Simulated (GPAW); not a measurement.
# 3d dopants in GaN: moments across the series

One cation of GaN is replaced by one 3d element after another. What moment does each carry?

Main program and level: GPAW 26.7.0; PBE; plane waves with GPAW's PAW setups, scalar-relativistic.

### 1. The starting structure

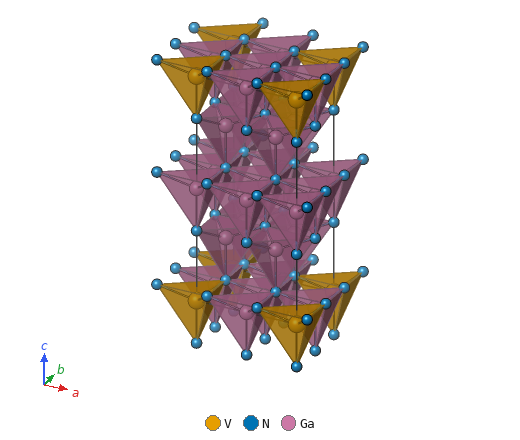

The starting structure, seen slightly off an axis (vanadium orange, nitrogen blue, gallium pink). Some periodic images of atoms are drawn too.

This is the first member shown.

### 2. The first member

This run shows input and output; the others differ as the table says.

File order1.py:

```python
import json
import numpy as np
from ase import Atoms
from ase.parallel import paropen, parprint
from gpaw import GPAW

atoms = Atoms(['V', 'N', 'Ga', 'N', 'Ga', 'N', 'Ga', 'N', 'Ga', 'N', 'Ga', 'N', 'Ga', 'N', 'Ga', 'N', 'Ga', 'N', 'Ga', 'N', 'Ga', 'N', 'Ga', 'N', 'Ga', 'N', 'Ga', 'N', 'Ga', 'N', 'Ga', 'N'],
    cell=[[6.378, 0.0, 0.0],
         [-3.189, 5.52351, 0.0],
         [0.0, 0.0, 10.37]],
    scaled_positions=[[0.0, 0.0, 0.0],
         [0.166667, 0.333333, 0.0615],
         [0.166667, 0.333333, 0.25],
         [0.0, 0.0, 0.3115],
         [0.0, 0.0, 0.5],
         [0.166667, 0.333333, 0.5615],
         [0.166667, 0.333333, 0.75],
         [0.0, 0.0, 0.8115],
         [0.0, 0.5, 0.0],
         [0.166667, 0.833333, 0.0615],
         [0.166667, 0.833333, 0.25],
         [0.0, 0.5, 0.3115],
         [0.0, 0.5, 0.5],
         [0.166667, 0.833333, 0.5615],
         [0.166667, 0.833333, 0.75],
         [0.0, 0.5, 0.8115],
         [0.5, 0.0, 0.0],
         [0.666667, 0.333333, 0.0615],
         [0.666667, 0.333333, 0.25],
         [0.5, 0.0, 0.3115],
         [0.5, 0.0, 0.5],
         [0.666667, 0.333333, 0.5615],
         [0.666667, 0.333333, 0.75],
         [0.5, 0.0, 0.8115],
         [0.5, 0.5, 0.0],
         [0.666667, 0.833333, 0.0615],
         [0.666667, 0.833333, 0.25],
         [0.5, 0.5, 0.3115],
         [0.5, 0.5, 0.5],
         [0.666667, 0.833333, 0.5615],
         [0.666667, 0.833333, 0.75],
         [0.5, 0.5, 0.8115]],
    pbc=True,
    magmoms=[2.0, 0.0, 0.0, 0.0, 0.0, 0.0, 0.0, 0.0, 0.0, 0.0, 0.0, 0.0, 0.0, 0.0, 0.0, 0.0, 0.0, 0.0, 0.0, 0.0, 0.0, 0.0, 0.0, 0.0, 0.0, 0.0, 0.0, 0.0, 0.0, 0.0, 0.0, 0.0])
atoms.calc = GPAW(mode={'name': 'pw', 'ecut': 600},
    xc='PBE',
    kpts={'size': (5, 5, 3), 'gamma': True},
    occupations={'name': 'fermi-dirac', 'width': 0.05},
    convergence={'density': 1e-05, 'energy': 1e-05},
    maxiter=200,
    mixer={'name': 'pulay', 'beta': 0.05, 'nmaxold': 6, 'weight': 50},
    symmetry={'tolerance': 1e-4},
    txt='order1.txt')
e = atoms.get_potential_energy(force_consistent=True)
res = {'free_energy': e, 'energy_sigma0': atoms.get_potential_energy(), 'fermi_energy': atoms.calc.get_fermi_level()}
res['moments'] = atoms.get_magnetic_moments().tolist()
res['total'] = atoms.get_magnetic_moment()
parprint('site moments (muB):', np.round(res['moments'], 3))
parprint(f"total moment: {res['total']:.3f} muB")
parprint(f'free energy: {e:.6f} eV')
atoms.calc.write('order1.gpw')
with paropen('results.json', 'w') as f:
    json.dump(res, f)
```

Launch:

```
$ OMP_NUM_THREADS=1 mpirun -n 4 gpaw python order1.py > order1.log
```

The program printed:

```text
site moments (muB): [ 1.67e+00 -1.00e-02  7.00e-03  0.00e+00  0.00e+00  1.00e-03  6.00e-03
 -6.00e-03  1.60e-02 -1.00e-02  7.00e-03  1.00e-03  1.00e-03  1.00e-03
  6.00e-03  1.00e-03  1.60e-02  1.00e-03  0.00e+00  1.00e-03  1.00e-03
  0.00e+00  1.00e-03  1.00e-03  1.60e-02 -1.00e-02  7.00e-03  1.00e-03
  1.00e-03  1.00e-03  6.00e-03  1.00e-03]
total moment: 1.973 muB
free energy: -196.044861 eV

--- order1.txt ---
Input parameters:
  mode=PW(ecut=600),
  convergence={'density': 1e-05, 'energy': 1e-05},
  kpts=MonkhorstPack(size=(5, 5, 3), gamma=True),
  maxiter=200,
  mixer=Pulay(name='pulay', nmaxold=6, beta=0.05, weight=50, sigma=0.015, g_ss=None),
  occupations=Occupations(name='fermi-dirac', width=0.05),
  symmetry=Symmetry(tolerance=0.0001),
  xc=XC(name='PBE')

Diagonalizing LCAO Hamiltonian
Converting LCAO to pw mode

          Ga      Ga
         N       N
           NGa     NGa
          N       N
            N       N
         Ga      Ga
           Ga      Ga
         NGa     NGa
            Ga      Ga
          NN      NN

         Ga N    Ga N
           V       Ga

Atoms  # Å, Bohr magnetons
|    | symbol |         x |        y |        z |    initial magnetic moments |
|----|--------|-----------|----------|----------|-----------------------------|
|  0 |      V |  0.000000 | 0.000000 | 0.000000 | ( 0.0000,  0.0000,  2.0000) |
|  1 |      N |  0.000003 | 1.841168 | 0.637755 | ( 0.0000,  0.0000,  0.0000) |
|  2 |     Ga |  0.000003 | 1.841168 | 2.592500 | ( 0.0000,  0.0000,  0.0000) |
|  3 |      N |  0.000000 | 0.000000 | 3.230255 | ( 0.0000,  0.0000,  0.0000) |
[...]
Zero:              0.936356
  External:          0.000000
  Xc:             -263.605714
  Entropy:          -0.006043
  Spinorbit:         0.000000
  ----------------------------
  Free energy:    -196.044861
  Extrapolated:   -196.041840

dipole moment: (-79.869022, -100.452008, -115.143521)  # |e|*Ang

Total magnetic moment: (0.000000, 0.000000, 1.973082)

Local magnetic moments
|        x |        y |         z |
|----------|----------|-----------|
| 0.000000 | 0.000000 |  1.669583 |  # V    0
| 0.000000 | 0.000000 | -0.009818 |  # N    1
| 0.000000 | 0.000000 |  0.007036 |  # Ga   2
| 0.000000 | 0.000000 |  0.000278 |  # N    3
| 0.000000 | 0.000000 |  0.000134 |  # Ga   4
[...]
| 0.000000 | 0.000000 |  0.000850 |  # Ga  28
| 0.000000 | 0.000000 |  0.001092 |  # N   29
| 0.000000 | 0.000000 |  0.006341 |  # Ga  30
| 0.000000 | 0.000000 |  0.001374 |  # N   31

Fermi level: 8.881
Eigenvalues  # (at kpt = [0.000, 0.000, 0.000])
| band index |      eig [eV] | occ [0-1] |      eig [eV] | occ [0-1] |
|------------|---------------|-----------|---------------|-----------|
|          0 |       -56.416 |     1.000 |       -54.703 |     1.000 |
|        ... |               |           |               |           |
|         62 |         5.712 |     1.000 |         5.734 |     1.000 |
|         63 |         5.926 |     1.000 |         5.944 |     1.000 |
|         64 |         5.926 |     1.000 |         5.944 |     1.000 |
|         65 |         6.212 |     1.000 |         6.248 |     1.000 |
[...]
|         75 |        10.842 |     0.000 |        10.862 |     0.000 |
|         76 |        10.880 |     0.000 |        10.919 |     0.000 |
|         77 |        10.929 |     0.000 |        10.946 |     0.000 |
|        ... |               |           |               |           |
|         87 |        12.380 |     0.000 |        12.492 |     0.000 |

No gap
No difference between direct/indirect transitions

[key lines of the parts left out:]
Converged in 32 steps
```

It took 7.4 min on 4 MPI ranks of Arm Neoverse V2, shared host; peak memory 2.3 GiB; 30 min of CPU time.

After 32 cycles the largest moment stands at 1.67 μB.

### 3. The series

All use a 5×5×3 mesh. Each dopant starts with a moment; a run without spin polarisation gives the energy that the moment gains.

```
dopant  moment in its sphere (μB)  net moment (μB a cell)  largest moment elsewhere (μB)  gain by spin polarisation (meV)
     V                      +1.67                    1.97                          +0.02                              725
    Cr                      +2.56                    2.98                          +0.02                              855
    Mn                      +3.42                    4.00                          +0.02                              995
    Fe                      +3.67                    5.00                          +0.08                             1161
    Co                      +2.45                    3.49                          +0.07                              537
    Ni                      +1.70                    2.97                          +0.10                              470
    Cu                      +0.64                    1.75                          +0.09                               64
```

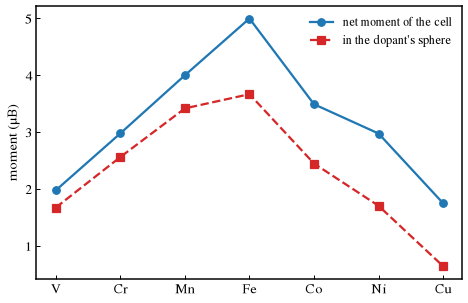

Moments across the 3d series.

### 4. Outcome

```
largest net moment                  : 5.00 μB (Fe)
within 0.02 of a whole number of μB : Mn 4.00, Fe 5.00
no settled moment                   : none
```

What this shows: The net moment is largest for Fe, 5.00 μB; every dopant keeps a moment. Mn and Fe give a whole number of μB, as a fixed count of unpaired electrons does. Each dopant had one start, so another spin state can lie lower; in so small a cell the dopant levels widen into bands, and with the smearing this can quench a moment. The atoms were not relaxed, which can shift moments and couplings. Trends hold for the rows shown; the series may have further members. Spin–orbit coupling is left out.

[Logs and program files are shortened in this print: banners, set-up blocks, solver, clock and traceback lines can be left out without a mark of their own.]

[Logs are printed without paths, hosts, clocks, repeated set-up lines and the standing remarks that a program may print on its own settings, such as how far it seeks lower states.]

[Hosts, paths, dates, database ids (printed as entryN), source tags and the programs' standing remarks are cut or masked in the printed files.]

[Where a cell is said to come from a database of computed structures, the database is the Materials Project.]
